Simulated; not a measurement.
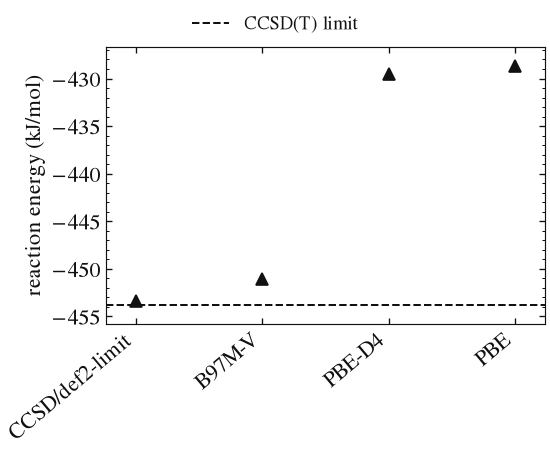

Electronic reaction energy of C₂H₅BF₂ (FCBCF) → C₂H₅BF₂ (CCB(F)F) (SMILES in brackets) at several levels (functionals in def2-TZVPP unless a basis is named), isolated molecules at PBE0-D4 triple-zeta geometries, minima by their frequencies, no zero-point or thermal terms. The line is frozen-core CCSD(T) at the basis limit (MP2 extrapolated from triple and quadruple zeta, plus CCSD(T) less MP2 in a smaller set). No dispersion term is added to PBE.

What range do the values span, the line included?

From −453.8 kJ/mol (CCSD(T) limit) to −428.7 kJ/mol (PBE).

Give the values.

```csv
level,kJ/mol,less CCSD(T) limit
CCSD/def2-limit,−453.4,0.4
B97M-V,−451.1,2.7
PBE-D4,−429.5,24.3
PBE,−428.7,25.1
CCSD(T) limit,−453.8,0.0
```

Caveats: one conformer of each flexible molecule.
